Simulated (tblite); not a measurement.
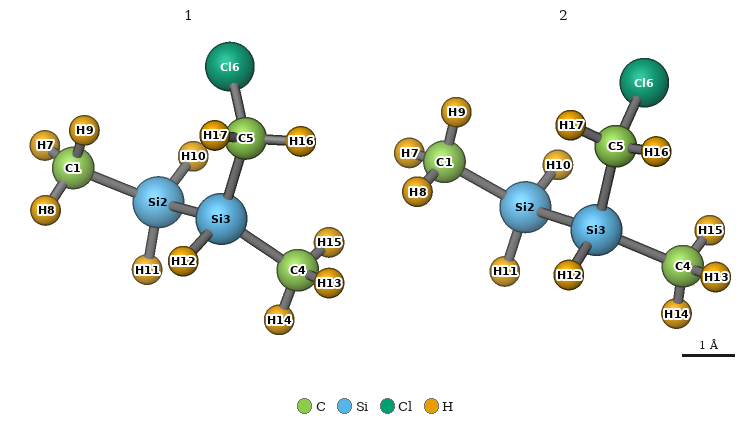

Two geometries of C₃H₁₁ClSi₂, drawn at one scale. One is the start of a relaxation, the other its converged end. A ball-and-stick model, seen from a free direction.

The calculation used GFN2-xTB geometry optimisation, gas phase (tblite). 

> Which geometry has the lower energy?

Structure 2 is the relaxed one. The atom that moves furthest after the best rigid fit is Cl6 (0.83 Å). Largest moves by element: Cl 0.83 Å, H 0.69 Å, Si 0.22 Å, C 0.21 Å. Among the contacts that change: Si2–Si3 2.202 → 2.324 Å, Si3–C5 1.859 → 1.926 Å, C4–H14 1.126 → 1.086 Å, Si3–C4 1.864 → 1.902 Å. Bond angles that change, for instance: Si2–Si3–H12 109.2° → 117.0°, C4–Si3–C5 112.2° → 106.2°, H7–C1–H8 113.0° → 107.6°. Among other motions, groups turn about Si3–C5 by about 40°. The energy falls by 50.2 kJ/mol in 122 geometry steps. Cost: 1 s on 1 thread of Arm Neoverse V1, on a shared host.
